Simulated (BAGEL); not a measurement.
# C2N2 (bisisocyanide) at HF/6-31G(d) (density fitting with cc-pvqz-jkfit, spherical functions)

Aim: the vertical singlet–triplet gap of C2N2 (bisisocyanide) at HF/6-31G* (density fitting with cc-pvqz-jkfit, spherical functions), from 2 runs. 

The results are computed with BAGEL 1.2.2.

3 further runs of the same task are left out: 1 that didn't finish, 2 set aside as unsound or not needed. Runs told in other sessions of the task aren't counted.

**1. The structure to begin with**

The species is C2N2 (4 atoms), meant as a singlet with charge 0. SMILES: `[C-]#[N+][N+]#[C-]`. The coordinates come from a PBE0-D4/def2-TZVP relaxation.

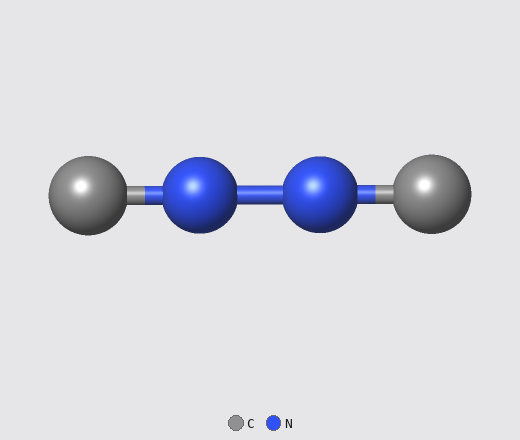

The structure, seen from a chosen angle (carbon grey, nitrogen blue).

**2. A single-point energy at HF/6-31G(d) (density fitting with cc-pvqz-jkfit, spherical functions)**

job.json

```json
{ "bagel" : [

{
  "title" : "molecule",
  "basis" : "6-31gs.json",
  "df_basis" : "cc-pvqz-jkfit",
  "angstrom" : "true",
  "geometry" : [
    { "atom" : "C", "xyz" : [      -0.612040,       1.680100,       0.265350 ] },
    { "atom" : "N", "xyz" : [      -0.214170,       0.587980,       0.092870 ] },
    { "atom" : "N", "xyz" : [       0.214200,      -0.587980,      -0.092860 ] },
    { "atom" : "C", "xyz" : [       0.612010,      -1.680110,      -0.265370 ] }
  ]
},

{
  "title" : "hf"
},

{
  "title" : "print",
  "file" : "orbitals.molden",
  "orbitals" : "true"
}

]}
```

The basis set 6-31G* is read from a file made from the Basis Set Exchange's data (not shown).

Launch:

```console
BAGEL_NUM_THREADS=1 BAGEL job.json > job.out
```

Output:

```text
* using 1 threads per process

  ===============================================================
  ===============================================================

  *** Geometry ***

  { "atom" : "C", "xyz" : [     -1.156588,      3.174929,      0.501439 ] },
  { "atom" : "N", "xyz" : [     -0.404723,      1.111121,      0.175499 ] },
  { "atom" : "N", "xyz" : [      0.404779,     -1.111121,     -0.175480 ] },
  { "atom" : "C", "xyz" : [      1.156531,     -3.174948,     -0.501477 ] },

  Number of auxiliary basis functions:      424

  Since a DF basis is specified, we compute 2- and 3-index integrals:
    o Being stored without compression. Storage requirement is 0.011 GB

  Number of basis functions:       56
  Number of electrons      :       26

    * METHOD: MOLECULE                             0.29

  *** RHF ***

  === Nuclear Repulsion ===
    81.8066228055

      * DIIS with orbital gradients will be used.

  === RHF iteration (6-31gs.json) ===
      0       -184.39487653          0.01623206           0.05
      1       -184.44462127          0.01502662           0.04
      2       -184.48050697          0.00253786           0.05
      3       -184.48338322          0.00057600           0.05
      4       -184.48349439          0.00016324           0.04
      5       -184.48350257          0.00002364           0.04
      6       -184.48350271          0.00000295           0.04
      7       -184.48350272          0.00000047           0.04
      8       -184.48350272          0.00000004           0.04
      9       -184.48350272          0.00000001           0.04
    * SCF iteration converged.

    * Permanent dipole moment:
           (   -0.000000,    -0.000015,    -0.000005) a.u.

    * METHOD: HF                                   0.57

    * METHOD: PRINT                                0.01

  ===============================================================
```

Run time: 1.2 s. Hardware: 1 thread of Intel Xeon Platinum 8259CL at 2.50GHz (Skylake/Cascade Lake), shared host; peak memory 0.081 GiB.

**3. The triplet, same level**

input.json

```json
{ "bagel": [

{
  "title": "molecule",
  "basis": "6-31gs.json",
  "df_basis": "cc-pvqz-jkfit",
  "angstrom": "true",
  "geometry": [
    { "atom": "C", "xyz": [   -0.612040,    1.680100,    0.265350 ] },
    { "atom": "N", "xyz": [   -0.214170,    0.587980,    0.092870 ] },
    { "atom": "N", "xyz": [    0.214200,   -0.587980,   -0.092860 ] },
    { "atom": "C", "xyz": [    0.612010,   -1.680110,   -0.265370 ] }
  ]
},
{ "title": "uhf", "nopen": 2 },
{ "title": "print", "file": "orbitals.molden", "orbitals": "true" }

]}
```

The basis set 6-31G* is read from a file made from the Basis Set Exchange's data (not shown).

Launch:

```console
BAGEL_NUM_THREADS=1 BAGEL input.json > input.out
```

Output:

```text
* using 1 threads per process

  ===============================================================
  ===============================================================

  *** Geometry ***

  { "atom" : "C", "xyz" : [     -1.156588,      3.174929,      0.501439 ] },
  { "atom" : "N", "xyz" : [     -0.404723,      1.111121,      0.175499 ] },
  { "atom" : "N", "xyz" : [      0.404779,     -1.111121,     -0.175480 ] },
  { "atom" : "C", "xyz" : [      1.156531,     -3.174948,     -0.501477 ] },

  Number of auxiliary basis functions:      424

  Since a DF basis is specified, we compute 2- and 3-index integrals:
    o Being stored without compression. Storage requirement is 0.011 GB

  Number of basis functions:       56
  Number of electrons      :       26

    * METHOD: MOLECULE                             0.28

  *** Open-shell HF ***

  === Nuclear Repulsion ===
    81.8066228055

      * DIIS with orbital gradients will be used.

  === UHF iteration (6-31gs.json) ===
      0       -184.09749386          0.03307937           0.09
      1       -184.16012197          0.03377631           0.09
      2       -184.17735204          0.03029949           0.10
      3       -184.22105272          0.00285326           0.09
      4       -184.22603570          0.00088564           0.09
      5       -184.22749934          0.00047983           0.09
      6       -184.22850142          0.00021653           0.09
      7       -184.22870823          0.00012741           0.09
      8       -184.22881601          0.00006025           0.09
      9       -184.22883088          0.00012330           0.09
     10       -184.22882654          0.00009298           0.09
     11       -184.22882733          0.00002371           0.09
     12       -184.22883272          0.00003062           0.09
     13       -184.22883465          0.00000795           0.09
     14       -184.22883529          0.00000416           0.09
     15       -184.22883548          0.00000281           0.08
[... 28 lines of this table left out ...]
     44       -184.22883548          0.00000001           0.08
     45       -184.22883548          0.00000002           0.08
     46       -184.22883548          0.00000002           0.08
     47       -184.22883548          0.00000002           0.08
     48       -184.22883548          0.00000001           0.08
     49       -184.22883548          0.00000001           0.08
     50       -184.22883548          0.00000001           0.08
     51       -184.22883548          0.00000001           0.09
    * SCF iteration converged.

    * S^2 (UHF) is 2.2430

    * Permanent dipole moment:
           (    0.000000,     0.000023,     0.000007) a.u.

    * METHOD: UHF                                  4.54

    * METHOD: PRINT                                0.01

  ===============================================================
```

It took 5.4 s on 1 thread of Intel Xeon Platinum 8259CL at 2.50GHz (Skylake/Cascade Lake), shared host; peak memory 0.081 GiB.

**4. What came out**

Level: HF/6-31G* (density fitting with cc-pvqz-jkfit, spherical functions).

| quantity | value |
| --- | --- |
| singlet: total energy | -184.48350 Eh |
| singlet: dipole moment | 0.00 D |
| singlet: HOMO energy | -12.91 eV |
| singlet: LUMO energy | 2.79 eV |
| singlet: HOMO–LUMO gap | 15.70 eV |
| triplet: total energy | -184.22884 Eh |
| triplet: dipole moment | 0.00 D |
| triplet: ⟨S²⟩ | 2.243 |
| vertical energy of the triplet above the singlet | 6.930 eV |

What this shows: At this shape the triplet lies 6.93 eV (669 kJ/mol) above the singlet. ⟨S²⟩ (triplet) is 2.24 where a pure triplet has 2.00: the reference is spin-contaminated.
